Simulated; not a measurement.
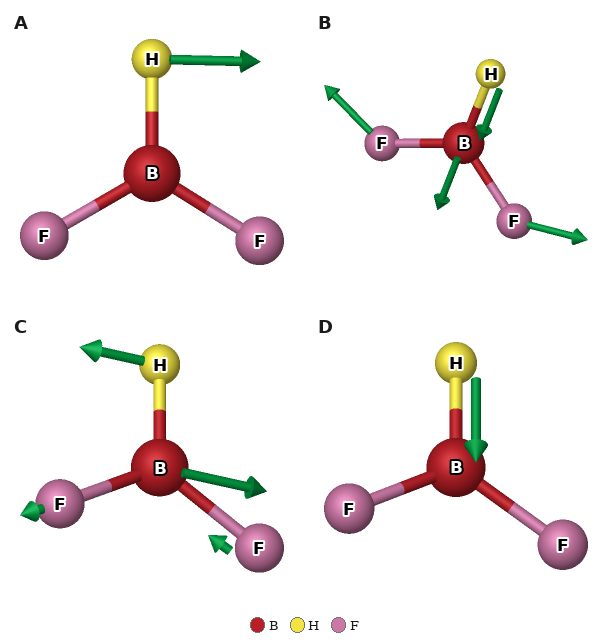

4 normal modes of one molecule or complex, as arrows. Harmonic vibrations computed with RKS PBE0-D4/def2-TZVP at a stationary point of the same level.

### Match the panels to the wavenumbers 539 cm⁻¹, 1088 cm⁻¹, 1445 cm⁻¹, 2692 cm⁻¹.

A: 1088 cm⁻¹, F–B–H bending
B: 539 cm⁻¹, F–B–F bending
C: 1445 cm⁻¹
D: 2692 cm⁻¹, B–H stretching

The PBE0-D4/def2-TZVP vibrational analysis behind this (4 atoms in its input) took 4.2 s of wall time on 4 threads (processor not recorded). The program was a development build.
